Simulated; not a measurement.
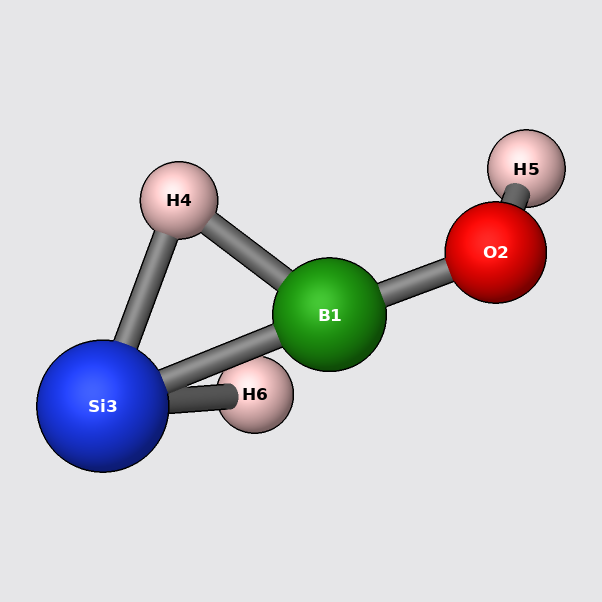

The questions are on Mulliken charges. Computed geometry: PBE-D4/def2-SVP optimisation. No frequency run is at hand to confirm it as a minimum. Method: RKS PBE-D4/def2-SVP.

Give the Mulliken charges atom by atom.

```tsv
atom	value (e)
B1	−0.09
O2	−0.06
Si3	−0.01
H4	−0.02
H5	0.20
H6	−0.02
```

Mulliken values depend strongly on the basis set and can even reverse the polarity of a bond.

Timing: the run behind this (6 atoms in its input) took 24 s (wall time) on 2 threads of Arm Neoverse V1. The host was shared with other jobs. The program was a development build.
